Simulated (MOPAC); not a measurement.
## B$_{2}$SiH$_{3}$OF: geometry relaxation (part 1 of 2)

- system: B$_{2}$SiH$_{3}$OF
- method: PM6-D3H4, closed shell, dispersion D3H4 (MOPAC 23.2.5)

The atoms were displaced at random from an optimised geometry.

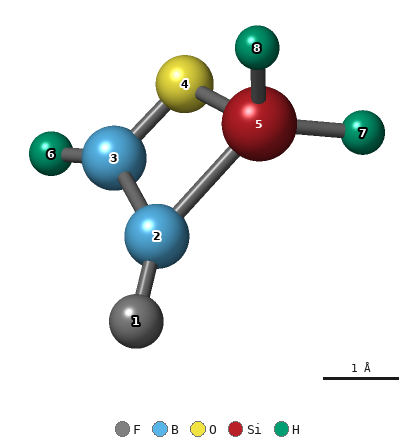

*The structure as given in the input (ball-and-stick view, seen at a tilt; atoms are numbered from 1 in the order of the input).*

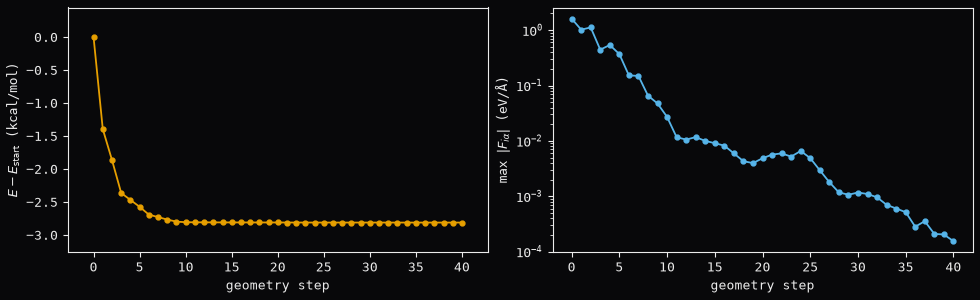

*Progress of the relaxation, step by step (steps are counted from 0).*

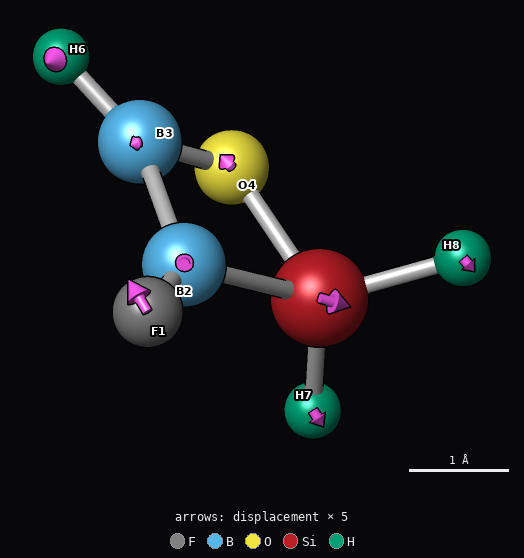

*The starting structure with the displacements as pink arrows, magnified 5 times (ball-and-stick view, seen at a tilt). The two geometries are laid on each other by the best rigid fit.*

The energy falls by 2.81 kcal/mol in 40 geometry steps. The largest force component goes from 1.6 to 0.00015 eV/Å. The largest move after the best rigid fit is that of F1, 0.084 Å. Largest moves by element: F 0.084 Å, Si 0.075 Å, H 0.072 Å, O 0.043 Å, B 0.039 Å. Among the contacts that change: O4–Si5 1.712 → 1.778 Å, B2–Si5 2.056 → 2.098 Å, B2–B3 1.744 → 1.705 Å, Si5–H8 1.515 → 1.477 Å. Among the angles that change: F1–B2–B3 140.1° → 135.4°, B2–Si5–O4 78.1° → 73.6°, B3–B2–Si5 79.4° → 82.2°. (Atoms are counted from 1 in the order of the input.)

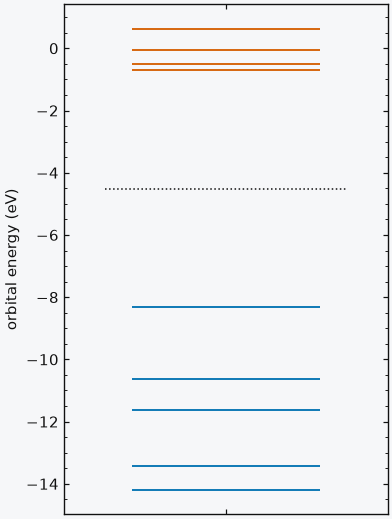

*Orbital energies near the frontier; the dotted line parts filled from empty levels, and levels within 0.02 eV of each other stand side by side.*

Highest filled −8.31 eV, lowest empty −0.71 eV, 7.60 eV apart.

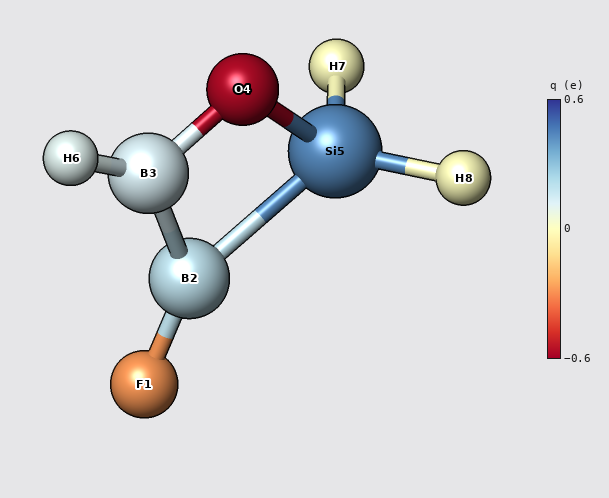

*Mulliken charges, as the colour of each atom (ball-and-stick view, seen at a tilt; atoms are numbered from 1 in the order of the input).*

By element: F −0.28, B +0.13 to +0.19, O −0.57, Si +0.43 and H 0.00 to +0.10 e.

These pictures come from the run below.

Input (b2fh3osi.mop):
```
PM6-D3H4 GNORM=0.01 DISP MULLIK PRECISE CYCLES=300 EF AUX(PRECISION=6) T=10M THREADS=1
B2FH3OSi charge 0

F -0.637760 1 -0.894796 1 2.244314 1
B -0.216140 1 -0.365244 1 1.133137 1
B 0.862482 1 0.884581 1 0.572050 1
O 0.638982 1 0.770109 1 -0.787441 1
Si -0.502446 1 -0.501679 1 -0.898533 1
H 1.601553 1 1.706638 1 0.988563 1
H -1.716602 1 -0.024191 1 -1.591108 1
H 0.091387 1 -1.633354 1 -1.712245 1
```

Launched with:
```bash
mopac b2fh3osi.mop
```

The program's output:
```
MOPAC v23.2.5
PM6-D3H4 CALCULATION RESULTS

 *  PM6-D3H4   - CORRECT DISPERSION AND HYDROGEN BOND TERMS USING THE D3H4 METHOD
 *  PRECISE    - TIGHTER CRITERIA TO BE USED
 *  EF         - USE EF ROUTINE FOR MINIMUM SEARCH
 *  THREADS=1  - MULTI-THREADING NOT USED
 *  CYCLES=    - DO A MAXIMUM OF 300 STEPS
 *  GNORM      - EXIT WHEN GRADIENT NORM DROPS BELOW 0.010
 *  AUX        - OUTPUT AUXILIARY INFORMATION
 *  DISP       - PRINT DISPERSION AND HYDROGEN BOND ENERGIES
 *  MULLIK     - THE MULLIKEN ANALYSIS TO BE PERFORMED
PM6-D3H4 GNORM=0.01 DISP MULLIK PRECISE CYCLES=300 EF AUX(PRECISION=6) T=10M THREADS=1
 B2FH3OSi charge 0

   ATOM   CHEMICAL          X               Y               Z
  NUMBER   SYMBOL      (ANGSTROMS)     (ANGSTROMS)     (ANGSTROMS)

     1       F         -0.63776000  *  -0.89479600  *   2.24431400  *
     2       B         -0.21614000  *  -0.36524400  *   1.13313700  *
     3       B          0.86248200  *   0.88458100  *   0.57205000  *
     4       O          0.63898200  *   0.77010900  *  -0.78744100  *
     5      Si         -0.50244600  *  -0.50167900  *  -0.89853300  *
     6       H          1.60155300  *   1.70663800  *   0.98856300  *
     7       H         -1.71660200  *  -0.02419100  *  -1.59110800  *
     8       H          0.09138700  *  -1.63335400  *  -1.71224500  *

          CARTESIAN COORDINATES

    NO.       ATOM           X           Y           Z

     1         F         -0.6378     -0.8948      2.2443
     2         B         -0.2161     -0.3652      1.1331
     3         B          0.8625      0.8846      0.5720
     4         O          0.6390      0.7701     -0.7874
     5        Si         -0.5024     -0.5017     -0.8985
     6         H          1.6016      1.7066      0.9886
     7         H         -1.7166     -0.0242     -1.5911
     8         H          0.0914     -1.6334     -1.7122

           Empirical Formula: H3 O F B2 Si  =     8 atoms

      MOLECULAR POINT GROUP   :   Cs

      RHF CALCULATION, NO. OF DOUBLY OCCUPIED LEVELS = 13

          Geometry optimization using EF

          DIAGONAL MATRIX USED AS START HESSIAN

 CYCLE:     1 TIME:   0.000 TIME LEFT: 10.00M  GRAD.:    65.746 HEAT: -90.03694
 CYCLE:     2 TIME:   0.008 TIME LEFT: 10.00M  GRAD.:    47.244 HEAT: -91.43039
 CYCLE:     3 TIME:   0.008 TIME LEFT: 10.00M  GRAD.:    40.811 HEAT: -91.89968
 CYCLE:     4 TIME:   0.000 TIME LEFT: 10.00M  GRAD.:    16.651 HEAT: -92.39981
 CYCLE:     5 TIME:   0.000 TIME LEFT: 10.00M  GRAD.:    20.794 HEAT: -92.50435
 CYCLE:     6 TIME:   0.008 TIME LEFT: 10.00M  GRAD.:    14.790 HEAT: -92.60875
 CYCLE:     7 TIME:   0.000 TIME LEFT: 10.00M  GRAD.:     7.214 HEAT: -92.72708
 CYCLE:     8 TIME:   0.008 TIME LEFT: 10.00M  GRAD.:     7.175 HEAT: -92.76501
 CYCLE:     9 TIME:   0.000 TIME LEFT: 10.00M  GRAD.:     4.342 HEAT: -92.80228
 CYCLE:    10 TIME:   0.000 TIME LEFT: 10.00M  GRAD.:     3.207 HEAT: -92.83380
 CYCLE:    11 TIME:   0.008 TIME LEFT: 10.00M  GRAD.:     1.526 HEAT: -92.84212
 CYCLE:    12 TIME:   0.000 TIME LEFT: 10.00M  GRAD.:     0.544 HEAT: -92.84400
 CYCLE:    13 TIME:   0.000 TIME LEFT: 10.00M  GRAD.:     0.448 HEAT: -92.84438
 CYCLE:    14 TIME:   0.008 TIME LEFT: 10.00M  GRAD.:     0.484 HEAT: -92.84496
 CYCLE:    15 TIME:   0.000 TIME LEFT: 10.00M  GRAD.:     0.435 HEAT: -92.84536
 CYCLE:    16 TIME:   0.000 TIME LEFT: 10.00M  GRAD.:     0.355 HEAT: -92.84574
 CYCLE:    17 TIME:   0.008 TIME LEFT: 10.00M  GRAD.:     0.306 HEAT: -92.84597
 CYCLE:    18 TIME:   0.000 TIME LEFT: 10.00M  GRAD.:     0.252 HEAT: -92.84617
 CYCLE:    19 TIME:   0.000 TIME LEFT: 10.00M  GRAD.:     0.214 HEAT: -92.84629
 CYCLE:    20 TIME:   0.000 TIME LEFT: 10.00M  GRAD.:     0.214 HEAT: -92.84642
 CYCLE:    21 TIME:   0.008 TIME LEFT: 10.00M  GRAD.:     0.267 HEAT: -92.84659
 CYCLE:    22 TIME:   0.000 TIME LEFT: 10.00M  GRAD.:     0.305 HEAT: -92.84681
 CYCLE:    23 TIME:   0.000 TIME LEFT: 10.00M  GRAD.:     0.285 HEAT: -92.84706
 CYCLE:    24 TIME:   0.008 TIME LEFT: 10.00M  GRAD.:     0.237 HEAT: -92.84716
 CYCLE:    25 TIME:   0.000 TIME LEFT: 10.00M  GRAD.:     0.285 HEAT: -92.84733
 CYCLE:    26 TIME:   0.000 TIME LEFT: 10.00M  GRAD.:     0.210 HEAT: -92.84741
 CYCLE:    27 TIME:   0.008 TIME LEFT: 10.00M  GRAD.:     0.171 HEAT: -92.84753
 CYCLE:    28 TIME:   0.000 TIME LEFT: 10.00M  GRAD.:     0.093 HEAT: -92.84756
 CYCLE:    29 TIME:   0.000 TIME LEFT: 10.00M  GRAD.:     0.066 HEAT: -92.84757
 CYCLE:    30 TIME:   0.008 TIME LEFT: 10.00M  GRAD.:     0.064 HEAT: -92.84760
 CYCLE:    31 TIME:   0.000 TIME LEFT: 10.00M  GRAD.:     0.058 HEAT: -92.84761
 CYCLE:    32 TIME:   0.000 TIME LEFT: 10.00M  GRAD.:     0.047 HEAT: -92.84762
 CYCLE:    33 TIME:   0.000 TIME LEFT: 10.00M  GRAD.:     0.039 HEAT: -92.84762
 CYCLE:    34 TIME:   0.008 TIME LEFT: 10.00M  GRAD.:     0.030 HEAT: -92.84763
 CYCLE:    35 TIME:   0.000 TIME LEFT: 10.00M  GRAD.:     0.025 HEAT: -92.84763
 CYCLE:    36 TIME:   0.000 TIME LEFT: 10.00M  GRAD.:     0.024 HEAT: -92.84763
 CYCLE:    37 TIME:   0.008 TIME LEFT: 10.00M  GRAD.:     0.014 HEAT: -92.84764
 CYCLE:    38 TIME:   0.000 TIME LEFT: 10.00M  GRAD.:     0.015 HEAT: -92.84764
 CYCLE:    39 TIME:   0.000 TIME LEFT: 10.00M  GRAD.:     0.012 HEAT: -92.84764
 CYCLE:    40 TIME:   0.000 TIME LEFT: 10.00M  GRAD.:     0.010 HEAT: -92.84764
 CYCLE:    41 TIME:   0.008 TIME LEFT: 10.00M  GRAD.:     0.008 HEAT: -92.84764

     GRADIENT =  0.00844 IS LESS THAN CUTOFF =  0.01000

 -------------------------------------------------------------------------------
 PM6-D3H4 GNORM=0.01 DISP MULLIK PRECISE CYCLES=300 EF AUX(PRECISION=6) T=10M THREADS=1
 B2FH3OSi charge 0

     GEOMETRY OPTIMISED USING EIGENVECTOR FOLLOWING (EF).
     SCF FIELD WAS ACHIEVED

                              PM6-D3H4 CALCULATION

          FINAL HEAT OF FORMATION =        -92.84764 KCAL/MOL =    -388.47452 KJ/MOL

          TOTAL ENERGY            =     -22765.02835 KCAL/MOL = ELECTRONIC ENERGY + CORE-CORE REPULSION
          ENERGY OF ATOMS         =      22672.58882 KCAL/MOL
                              SUM =        -92.43954 KCAL/MOL
          DISPERSION ENERGY       =         -0.50098 KCAL/MOL
          H - H CORRECTION ENERGY =          0.09287 KCAL/MOL
                              SUM =        -92.84764 KCAL/MOL = FINAL HEAT OF FORMATION

          TOTAL ENERGY            =       -987.18506 EV
          ELECTRONIC ENERGY       =      -2372.14491 EV
          CORE-CORE REPULSION     =       1384.95985 EV
          COSMO AREA              =        122.15 SQUARE ANGSTROMS
          COSMO VOLUME            =        112.75 CUBIC ANGSTROMS

          GRADIENT NORM           =          0.00844          =       0.00299 PER ATOM
          IONIZATION POTENTIAL    =          8.307553 EV
          HOMO LUMO ENERGIES (EV) =         -8.308 -0.712
          NO. OF FILLED LEVELS    =         13
          MOLECULAR WEIGHT        =         87.7270         POINT GROUP:  Cs

          MOLECULAR DIMENSIONS (Angstroms)

            Atom       Atom       Distance
            H     7    H     6     4.61076
            F     1    O     4     3.62577
            H     8    H     7     2.34477

          SCF CALCULATIONS        =         45

          WALL-CLOCK TIME         =      0.117 SECONDS
          COMPUTATION TIME        =      0.116 SECONDS

   ATOM   CHEMICAL          X               Y               Z
  NUMBER   SYMBOL      (ANGSTROMS)     (ANGSTROMS)     (ANGSTROMS)

     1       F         -0.59132113  *  -0.85399231  *   2.25638232  *
     2       B         -0.22152356  *  -0.35210723  *   1.10752561  *
     3       B          0.84532583  *   0.88101919  *   0.60958712  *
     4       O          0.65909697  *   0.77561975  *  -0.74071928  *
     5      Si         -0.52412295  *  -0.53296772  *  -0.96097535  *
     6       H          1.58273433  *   1.67140711  *   1.07599400  *
     7       H         -1.75561222  *  -0.03535314  *  -1.60757095  *
     8       H          0.05569839  *  -1.65226192  *  -1.73119596  *

                             CARTESIAN COORDINATES

   1    F       -0.591321135    -0.853992311     2.256382322
   2    B       -0.221523559    -0.352107229     1.107525608
   3    B        0.845325828     0.881019188     0.609587117
   4    O        0.659096975     0.775619748    -0.740719283
   5   Si       -0.524122947    -0.532967724    -0.960975354
   6    H        1.582734328     1.671407106     1.075994003
   7    H       -1.755612218    -0.035353140    -1.607570950
   8    H        0.055698386    -1.652261917    -1.731195964

           Empirical Formula: H3 O F B2 Si  =     8 atoms

      MOLECULAR POINT GROUP   :   Cs

                  EIGENVALUES
 -41.38557 -29.90675 -19.21078 -18.41625 -17.12374 -16.50184 -16.05509 -14.57662
 -14.18338 -13.42189 -11.62746 -10.63190  -8.30755  -0.71242  -0.48919  -0.06656
   0.61814   0.65712   1.39391   1.55156   1.95970   2.05691   2.88759   3.92125
   4.09013   4.25596   4.33191   5.60106

              NET ATOMIC CHARGES AND DIPOLE CONTRIBUTIONS

  ATOM NO.   TYPE          CHARGE      No. of ELECS.   s-Pop       p-Pop       d-Pop
    1          F          -0.247107        7.2471     1.94395     5.30316
    2          B           0.241956        2.7580     1.27179     1.48625
    3          B           0.113257        2.8867     1.15382     1.73293
    4          O          -0.485972        6.4860     1.70848     4.77750
    5         Si           0.298084        3.7019     1.28758     1.79639     0.61794
    6          H           0.078272        0.9217     0.92173
    7          H           0.000755        0.9992     0.99924
    8          H           0.000755        0.9992     0.99925
 DIPOLE           X         Y         Z       TOTAL
 POINT-CHG.    -0.796    -0.868    -0.314     1.218
 HYBRID         0.147     0.193    -0.370     0.442
 SUM           -0.649    -0.675    -0.684     1.160

          ATOMIC ORBITAL ELECTRON POPULATIONS

     Atom    s        px        py        pz      x^2-y^2     xz        z^2       yz        xy
    1  F   1.94395   1.87214   1.84981   1.58121
    2  B   1.27179   0.39263   0.45277   0.64085
    3  B   1.15382   0.50806   0.57796   0.64691
    4  O   1.70848   1.63951   1.64673   1.49126
    5 Si   1.28758   0.54735   0.49147   0.75758   0.13274   0.09696   0.13446   0.11345   0.14033
    6  H   0.92173
    7  H   0.99924
    8  H   0.99925

           MULLIKEN POPULATION ANALYSIS

        MULLIKEN POPULATIONS AND CHARGES

      NO.  ATOM   POPULATION      CHARGE
        1    F     7.279570     -0.279570
        2    B     2.810671      0.189329
        3    B     2.870268      0.129732
        4    O     6.567700     -0.567700
        5   Si     3.573239      0.426761
        6    H     0.895304      0.104696
        7    H     1.001624     -0.001624
        8    H     1.001624     -0.001624

          Chemical-Potential Equalization

          Energy                    =                  NaN   kcal/mol
          Pot(1)                    =                  NaN   eV
          Dipole correction(1)      =                  NaN   au

 *                    *
 * JOB ENDED NORMALLY *
 *                    *

 TOTAL JOB TIME:             0.12 SECONDS

 == MOPAC DONE ==
```

Trajectory as extended XYZ (Å, eV, eV/Å), 41 frames, from step=0 to step=40:
```
8
Properties=species:S:1:pos:R:3:forces:R:3 step=0 energy=-3.90437
F    -0.6378   -0.8948    2.2443    0.0888   0.0531   0.2751
B    -0.2161   -0.3652    1.1331    0.3540   0.4741  -0.3950
B     0.8625    0.8846    0.5720   -0.0723  -0.0066   0.3454
O     0.6390    0.7701   -0.7874    0.8099   0.8465   0.6222
Si   -0.5024   -0.5017   -0.8985   -0.8314  -1.6151  -1.3983
H     1.6016    1.7066    0.9886   -0.0473  -0.1109   0.0053
H    -1.7166   -0.0242   -1.5911   -0.0649  -0.0057   0.1304
H     0.0914   -1.6334   -1.7122   -0.2369   0.3645   0.4149
8
Properties=species:S:1:pos:R:3:forces:R:3 step=1 energy=-3.96480
F    -0.6309   -0.8881    2.2698    0.4827   0.6007  -1.0208
B    -0.2074   -0.3482    1.1204   -0.3020  -0.4494   0.7434
B     0.8666    0.8809    0.5890   -0.1561   0.0259   0.0701
O     0.6541    0.7957   -0.7549   -0.2653  -0.4011  -0.0383
Si   -0.5258   -0.5370   -0.9527    0.4821   0.4962   0.5518
H     1.6038    1.7006    0.9874    0.1225   0.0447   0.2563
H    -1.7195   -0.0191   -1.5782   -0.4859   0.0941  -0.2707
H     0.0833   -1.6208   -1.6918    0.1219  -0.4111  -0.2917
8
Properties=species:S:1:pos:R:3:forces:R:3 step=2 energy=-3.98515
F    -0.6232   -0.8771    2.2435   -0.1469  -0.2100   0.7258
B    -0.2100   -0.3553    1.1400    0.3880   0.4627  -1.1184
B     0.8640    0.8804    0.5925   -0.1513  -0.0051   0.1041
O     0.6514    0.7915   -0.7516   -0.1916  -0.3131   0.0615
Si   -0.5258   -0.5373   -0.9472    0.3289   0.3501   0.4311
H     1.6052    1.7005    0.9941    0.0443  -0.0291   0.2021
H    -1.7265   -0.0174   -1.5838   -0.3391   0.0402  -0.1910
H     0.0832   -1.6271   -1.6968    0.0677  -0.2958  -0.2153
8
Properties=species:S:1:pos:R:3:forces:R:3 step=3 energy=-4.00683
F    -0.6215   -0.8763    2.2449    0.1301   0.1344  -0.0415
B    -0.2090   -0.3538    1.1168   -0.0068  -0.0137   0.0932
B     0.8593    0.8800    0.5947    0.1022   0.2079   0.1864
O     0.6451    0.7802   -0.7524    0.1538   0.1199   0.0413
Si   -0.5190   -0.5282   -0.9325   -0.1595  -0.2734  -0.4439
H     1.6061    1.7004    1.0033   -0.0758  -0.1386   0.0895
H    -1.7349   -0.0163   -1.5941   -0.0612  -0.0542   0.0179
H     0.0850   -1.6378   -1.7078   -0.0827   0.0177   0.0572
8
Properties=species:S:1:pos:R:3:forces:R:3 step=4 energy=-4.01137
F    -0.6167   -0.8714    2.2498    0.1365   0.1412  -0.1074
B    -0.2074   -0.3531    1.1164   -0.0543  -0.0326   0.0546
B     0.8610    0.8856    0.6098   -0.2363  -0.1649  -0.5367
O     0.6454    0.7787   -0.7528    0.1046   0.0345   0.5391
Si   -0.5240   -0.5331   -0.9467    0.1287   0.0288  -0.0680
H     1.6056    1.6943    1.0157    0.0961   0.0728   0.1575
H    -1.7390   -0.0171   -1.5957   -0.1114  -0.0428  -0.0329
H     0.0825   -1.6411   -1.7112   -0.0639  -0.0370  -0.0062
8
Properties=species:S:1:pos:R:3:forces:R:3 step=5 energy=-4.01590
F    -0.6120   -0.8661    2.2510    0.0822   0.0773  -0.0399
B    -0.2069   -0.3529    1.1168   -0.0096   0.0264  -0.0366
B     0.8599    0.8867    0.6010   -0.0383  -0.0416   0.3094
O     0.6471    0.7793   -0.7345   -0.0449  -0.0439  -0.3698
Si   -0.5275   -0.5374   -0.9579    0.1606   0.1178   0.2306
H     1.6060    1.6912    1.0267    0.0009  -0.0230   0.1084
H    -1.7431   -0.0187   -1.5970   -0.1394  -0.0136  -0.0980
H     0.0796   -1.6434   -1.7120   -0.0115  -0.0994  -0.1042
8
Properties=species:S:1:pos:R:3:forces:R:3 step=6 energy=-4.02103
F    -0.6085   -0.8621    2.2483    0.0355   0.0191   0.0798
B    -0.2077   -0.3532    1.1143   -0.0138   0.0210  -0.0885
B     0.8571    0.8832    0.6068    0.0747   0.1128   0.0255
O     0.6466    0.7792   -0.7399    0.0231  -0.0046   0.0099
Si   -0.5268   -0.5372   -0.9542    0.0897   0.0817   0.0195
H     1.6066    1.6902    1.0412   -0.1232  -0.1524   0.0009
H    -1.7475   -0.0198   -1.6031   -0.0383  -0.0533  -0.0200
H     0.0782   -1.6469   -1.7178   -0.0477  -0.0243  -0.0271
8
Properties=species:S:1:pos:R:3:forces:R:3 step=7 energy=-4.02267
F    -0.6048   -0.8584    2.2503    0.0376   0.0209   0.0231
B    -0.2093   -0.3552    1.1104    0.0007   0.0575  -0.0004
B     0.8570    0.8868    0.6101   -0.1232  -0.1492  -0.1219
O     0.6457    0.7766   -0.7387    0.0834   0.0797   0.0703
Si   -0.5262   -0.5360   -0.9560    0.0330  -0.0106  -0.0657
H     1.6037    1.6808    1.0507    0.0155   0.0180   0.0530
H    -1.7520   -0.0236   -1.6083    0.0214  -0.0609   0.0180
H     0.0756   -1.6512   -1.7242   -0.0683   0.0445   0.0236
8
Properties=species:S:1:pos:R:3:forces:R:3 step=8 energy=-4.02429
F    -0.6019   -0.8556    2.2534    0.0444   0.0355  -0.0330
B    -0.2102   -0.3542    1.1099   -0.0432  -0.0076   0.0351
B     0.8547    0.8839    0.6102   -0.0321  -0.0447  -0.0658
O     0.6466    0.7782   -0.7385    0.0648   0.0550   0.0462
Si   -0.5259   -0.5361   -0.9598    0.0279   0.0136  -0.0068
H     1.6021    1.6754    1.0622   -0.0379  -0.0361  -0.0018
H    -1.7547   -0.0283   -1.6102    0.0269  -0.0509   0.0143
H     0.0725   -1.6523   -1.7266   -0.0509   0.0352   0.0117
8
Properties=species:S:1:pos:R:3:forces:R:3 step=9 energy=-4.02566
F    -0.5976   -0.8513    2.2545    0.0111   0.0038   0.0051
B    -0.2134   -0.3543    1.1081   -0.0344  -0.0241   0.0142
B     0.8512    0.8789    0.6089    0.0431   0.0454   0.0417
O     0.6492    0.7825   -0.7381    0.0086  -0.0106  -0.0474
Si   -0.5249   -0.5360   -0.9604   -0.0003   0.0358  -0.0200
H     1.5979    1.6645    1.0740   -0.0433  -0.0403  -0.0216
H    -1.7573   -0.0377   -1.6121    0.0350  -0.0306   0.0210
H     0.0670   -1.6521   -1.7297   -0.0198   0.0206   0.0071
```
